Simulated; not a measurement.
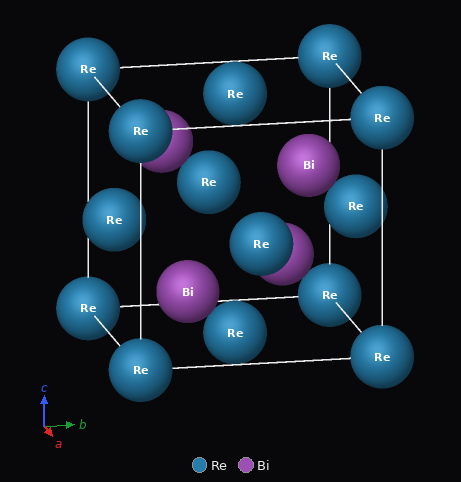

Spheres-only model, viewed slightly off an axis. One conventional unit cell is outlined, and atoms on its boundary appear in each equivalent place.

ReBi, zinc blende (sphalerite type), space group F-43m (No. 216), a = 6.220 Å, b = 6.220 Å, c = 6.220 Å, α = 90.00°, β = 90.00°, γ = 90.00°. The model was built from a structure type filled with these elements by a generator (whether the compound takes this form wasn't checked). Earlier steps of the study, as a rule a relaxation of our own, may have changed the cell and positions, so they can lie some per cent off the listed ones. It was run through an electronic-structure code as a DFT input.

This one geometry was computed with an electronic-structure code (DFT, plane waves, PAW) at four levels of theory: LDA, PBEsol, PBE and PBE with spin-orbit coupling.

### Which level gives the highest pressure at this volume, and what does that say about its equilibrium volume?

Highest: PBE (0.0 GPa) and PBE with spin-orbit coupling (0.5 GPa), which points to the largest equilibrium volume. Lowest, with the smallest volume: LDA (-5.3 GPa). Levels within 0.5 GPa of each other can't be told apart.

### How does the band gap change with the level of theory?

All levels give a metal.

### Collect the results in a table.

| level | cutoff (eV) | k-mesh of the run's cell | gap (eV) | pressure (GPa) |
| --- | --- | --- | --- | --- |
| LDA | 420 | 10×10×10 | metal | -5.3 |
| PBEsol | 420 | 10×10×10 | metal | -3.4 |
| PBE | 420 | 10×10×10 | metal | 0.0 |
| PBE with spin-orbit coupling | 420 | 10×10×10 | metal | 0.5 |

Gaps are taken on the k-mesh, the band path or extra points of each run.

Wall-clock times with 2 atoms in the input: PBE single point, 2.1 s; LDA single point, 2.6 s; PBEsol single point, 2.7 s; PBE single point with spin-orbit coupling, 17 s. They ran on 2 threads of Arm Neoverse V2. Launch command: `dft run input.yaml --threads 2 --pin off --max-ram 2662MiB --backend cpu --events-out ev --progress --plain --runs-dir out`. This isn't a like-for-like benchmark. The hosts were shared with other jobs. The program was a development build.
